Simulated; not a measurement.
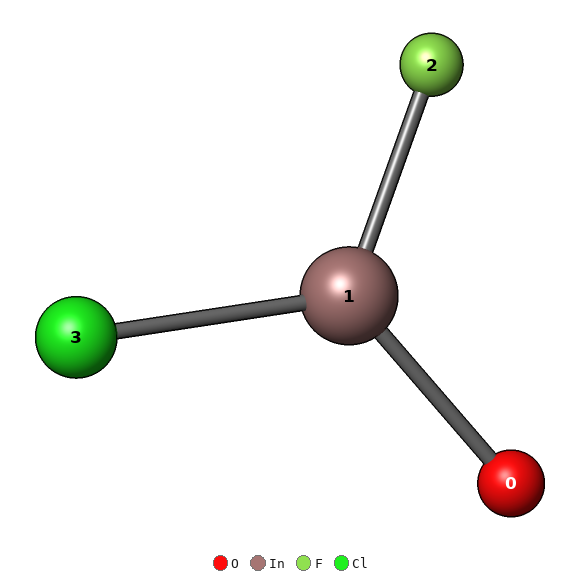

The structure as it stands in the input. Atoms are numbered from 0, in the order of the input.

Input:

```yaml
crystal:
  periodic: [false, false, false]
  atoms:
    - {symbol: O, position_ang: [1.425659, 0.078849, 1.450257]}
    - {symbol: In, position_ang: [0.046427, -0.052346, 0.026194]}
    - {symbol: F, position_ang: [-0.424116, -1.828126, -0.559981]}
    - {symbol: Cl, position_ang: [-0.992471, 1.741322, -0.936770]}
basis:
  gaussian: {orbitals: def2-SVP}
magnetization: {spin_polarized: true, initial_magnetization: 1}
hamiltonian: {xc: {name: BLYP}}
md: {timestep: 2 fs, n_steps: 50, ensemble: nvt_langevin, temperature: 500, initial_velocities: maxwell_boltzmann, friction: 0.01, seed: 799}
```

It was started with:

```sh
dft run in.yaml --threads 2 --pin off --events-out ev --progress --plain --max-ram 31744MiB --backend cpu
```

Result (its end):

```
mean field -22450.49626470 eV, -825.0405202347 hartree, gradient 9.3e-6 eV, S^2 0.758221; 0 other end points of the search recorded, 0 dependent functions left out
the calculation of the forces begins
reference -22450.49658613 eV, -825.0405320472 hartree; 28, 27 occupied and 44, 45 virtual orbitals, 802 factors
802 factors; their error is unknown
mean field -22450.49626470 eV, -825.0405202347 hartree, gradient 9.3e-6 eV, S^2 0.758221; 5 other end points of the search recorded, 0 dependent functions left out
the calculation of the forces begins
reference -22450.49658613 eV, -825.0405320472 hartree; 28, 27 occupied and 44, 45 virtual orbitals, 802 factors
md step    50: t =   100.00 fs  T =   289.8 K  F+E_penalty+E_count = -22450.49626470 eV  E_kin = 0.149833 eV  (111 SCF iters)
Total energy: -22450.49658613 eV, -825.0405320472 hartree
Atom 0 at     1.551024     0.394998     1.311415 Å, force    -0.766289    -0.368534    -0.597845 eV/Å
Atom 1 at     0.012389    -0.093734    -0.075712 Å, force     1.400900     0.447157     1.123238 eV/Å
Atom 2 at    -0.291284    -1.890587    -0.739243 Å, force    -0.191636    -0.652169    -0.201349 eV/Å
Atom 3 at    -0.901931     1.854977    -0.918521 Å, force    -0.442974     0.573546    -0.324044 eV/Å
Dipole moment:    -0.144115     0.002703     0.010346 e Å
```

The calculation finished and met its thresholds.

Run time: the run behind this (4 atoms in its input) took 1.7 min of wall time on 2 threads of AMD EPYC 7R13. The host was shared, and the program was a development build.
